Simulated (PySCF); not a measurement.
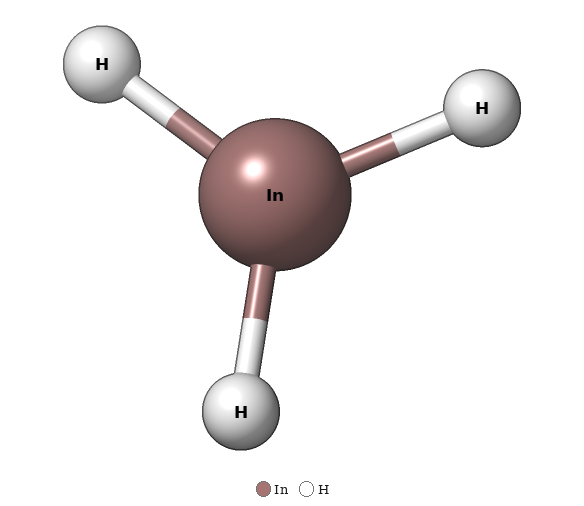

Rendered structure (ball-and-stick style).

The computed structure is the end point of a PBE0/x2c-TZVP (spin-free X2C) optimisation.

> What is the molecular formula?

InH3, 4 atoms: 1 indium and 3 hydrogen.

> How many atoms are distinct by symmetry?

2: 1 In, 3 H.

More results for the same structure follow; atom numbers are the same in all pictures, views and colours differ.

## Geometry

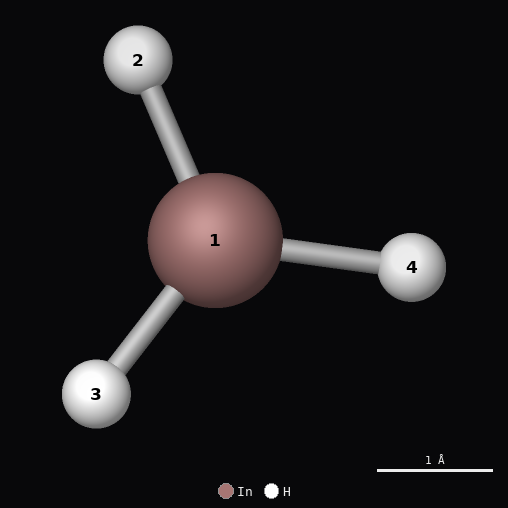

The atoms are numbered.

Which atoms are bonded, and how long are the bonds?

```
  bond  length (Å)
In1–H2       1.728
In1–H3       1.728
In1–H4       1.728
```

## Vibrations

Harmonic vibrations computed with RKS-based PBE0, In x2c-TZVPall, H x2c-TZVPall; spin-free X2C-1e, Gaussian nucleus; density fitting (PySCF 2.14.0) at a stationary point of the same level.

> How many vibrational modes are there, and where do they lie?

6 modes: 605, 605, 621, 1815, 1815, 1821 cm⁻¹.

## Charges

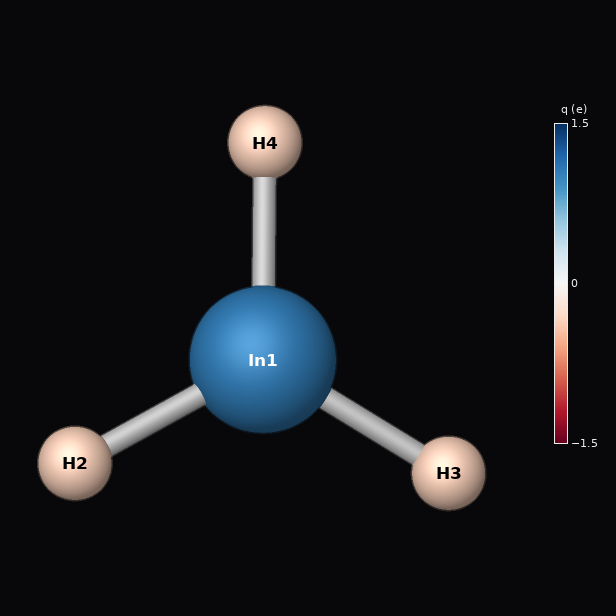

Atoms are coloured by their atomic polar tensor charges. Level of theory: RKS-based PBE0, In x2c-TZVPall, H x2c-TZVPall; spin-free X2C-1e, Gaussian nucleus; density fitting (PySCF 2.14.0).

Give the atomic polar tensor charges atom by atom.

```tsv
atom	value (e)
In1	1.03
H2	−0.34
H3	−0.34
H4	−0.34
```

## Thermal motion

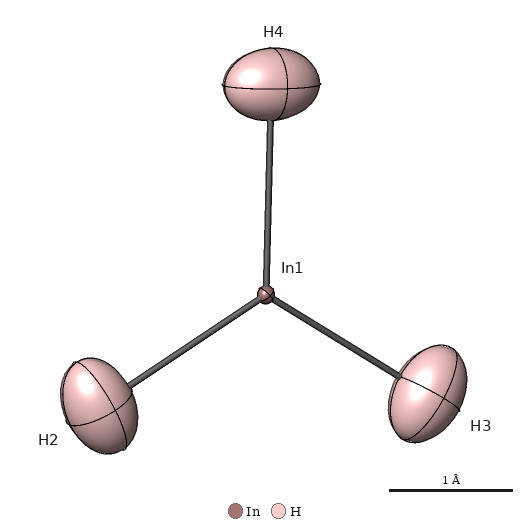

Displacement ellipsoids at the 50 % level, enlarged 2 times, from the internal vibrations of the free molecule (harmonic, no overall translation or rotation; no half-axis is drawn under 0.075 Å). Vibrations computed with RKS-based PBE0, In x2c-TZVPall, H x2c-TZVPall; spin-free X2C-1e, Gaussian nucleus; density fitting (PySCF 2.14.0). Temperature: 200 K.

Give the displacement parameters, one line for each set of equivalent atoms.

```csv
atom,U_eq (Å²),rms amplitudes (Å)
In1,< 0.00001,"0.002, 0.002, 0.002"
"H2, H3, H4",0.0122,"0.095, 0.096, 0.136"
```

The PySCF run behind this (4 atoms in its input) took 7.3 s of wall time on 4 threads (processor not recorded).
